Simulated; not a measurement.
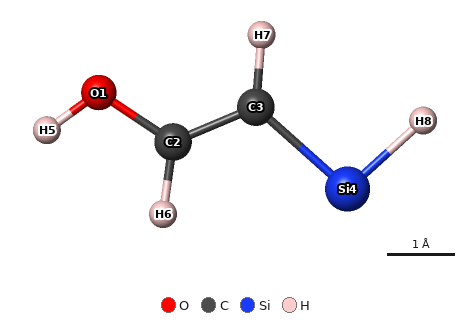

**Figure 1.** The input geometry of the first run (ball-and-stick view, seen on its broad side; atoms are numbered from 1 in the order of the input).

**Two runs on C$_{2}$H$_{4}$OSi**

System: C$_{2}$H$_{4}$OSi.
Method of the first run: RKS r2SCAN-D4/def2-TZVPP.

The geometry comes from this level: PBE0-D4/def2-TZVP. Text and figures count atoms from 1; the logs count them from 0 in places.

**Input file, the first run**
```yaml
crystal:
  periodic: [false, false, false]
  atoms:
    - {symbol: O, position_ang: [-1.141417, 0.809229, 1.305200]}
    - {symbol: C, position_ang: [-0.668244, 0.294100, 0.165811]}
    - {symbol: C, position_ang: [0.576874, -0.200971, 0.035192]}
    - {symbol: Si, position_ang: [0.996674, -0.855379, -1.636101]}
    - {symbol: H, position_ang: [-2.048526, 1.106092, 1.187404]}
    - {symbol: H, position_ang: [-1.360169, 0.294259, -0.678075]}
    - {symbol: H, position_ang: [1.219692, -0.173389, 0.911774]}
    - {symbol: H, position_ang: [2.425105, -1.273953, -1.291215]}
basis:
  gaussian: {orbitals: def2-TZVPP}
hamiltonian: {xc: r2scan, dispersion: d4}
```

Launched with:
```bash
dft run in.yaml --threads 2 --pin off --events-out ev --progress --plain --max-ram 4352MiB
```

Hardware: 2 threads of Arm Neoverse V1, 23 GiB of memory available, shared host.

**Output (the first run)**
```
Functional definition: r2SCAN
  parameter k0 = 0.174
  parameter k1 = 0.065
  parameter a1 = 4.9479
  exchange = r2scan_x(k0 = k0, k1 = k1, a1 = a1)
  correlation = r2scan_c
1035 factors; their error is unknown
mean field evaluation 1: about -12051.4029 eV, gradient 6.4e1 eV
mean field evaluation 2: about -12017.5120 eV, gradient 1.2e2 eV
mean field evaluation 4: about -12059.5447 eV, gradient 1.9e1 eV
mean field evaluation 8: about -12060.4104 eV, gradient 7.7e-2 eV
mean field evaluation 16: about -12060.3837 eV, gradient 6.7e-5 eV
mean field -12060.38372521 eV, -443.2109270799 hartree, gradient 6.6e-5 eV, S^2 0.000000; 0 other end points of the search recorded, 0 dependent functions left out
reference -12060.38373611 eV, -443.2109274803 hartree; 19, 19 occupied and 172, 172 virtual orbitals, 1035 factors
Total energy: -12060.41987750 eV, -443.2122556519 hartree
```

The input of the second run differs as follows (lines with − go, lines with + come):
```diff
-    - {symbol: O, position_ang: [-1.141417, 0.809229, 1.305200]}
-    - {symbol: C, position_ang: [-0.668244, 0.294100, 0.165811]}
-    - {symbol: C, position_ang: [0.576874, -0.200971, 0.035192]}
-    - {symbol: Si, position_ang: [0.996674, -0.855379, -1.636101]}
-    - {symbol: H, position_ang: [-2.048526, 1.106092, 1.187404]}
-    - {symbol: H, position_ang: [-1.360169, 0.294259, -0.678075]}
-    - {symbol: H, position_ang: [1.219692, -0.173389, 0.911774]}
-    - {symbol: H, position_ang: [2.425105, -1.273953, -1.291215]}
+    - {symbol: O, position_ang: [-1.141446, 0.809025, 1.305347]}
+    - {symbol: C, position_ang: [-0.668320, 0.294275, 0.165677]}
+    - {symbol: C, position_ang: [0.576902, -0.200521, 0.035172]}
+    - {symbol: Si, position_ang: [0.996593, -0.855121, -1.636020]}
+    - {symbol: H, position_ang: [-2.048648, 1.105773, 1.187856]}
+    - {symbol: H, position_ang: [-1.359801, 0.294217, -0.678582]}
+    - {symbol: H, position_ang: [1.219897, -0.173081, 0.911599]}
+    - {symbol: H, position_ang: [2.424823, -1.274567, -1.291050]}
```

How does the second run compare with the first run?

The energy is the same within 0.01 kcal/mol.

**Output (the second run)**
```
Functional definition: r2SCAN
  parameter k0 = 0.174
  parameter k1 = 0.065
  parameter a1 = 4.9479
  exchange = r2scan_x(k0 = k0, k1 = k1, a1 = a1)
  correlation = r2scan_c
1035 factors; their error is unknown
mean field evaluation 1: about -12051.4025 eV, gradient 6.4e1 eV
mean field evaluation 2: about -12017.5115 eV, gradient 1.2e2 eV
mean field evaluation 4: about -12059.5446 eV, gradient 1.9e1 eV
mean field evaluation 8: about -12060.4104 eV, gradient 7.7e-2 eV
mean field evaluation 16: about -12060.3837 eV, gradient 6.1e-5 eV
mean field -12060.38371591 eV, -443.2109267379 hartree, gradient 6.1e-5 eV, S^2 0.000000; 0 other end points of the search recorded, 0 dependent functions left out
reference -12060.38372680 eV, -443.2109271383 hartree; 19, 19 occupied and 172, 172 virtual orbitals, 1035 factors
Total energy: -12060.41986873 eV, -443.2122553298 hartree
```

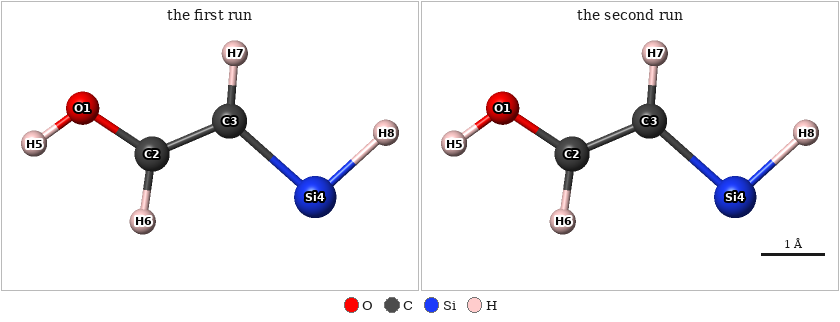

**Figure 2.** The two input geometries at one scale (ball-and-stick view, seen on its broad side). No atom moves by more than 0.005 Å after the best rigid fit.

**The two runs side by side**

```tsv
quantity	the first run	the second run
outcome	converged	converged
total energy (hartree)	−443.212256	−443.212255
basis functions	191	191
wall time (shared host)	5.5 s	4.5 s
```
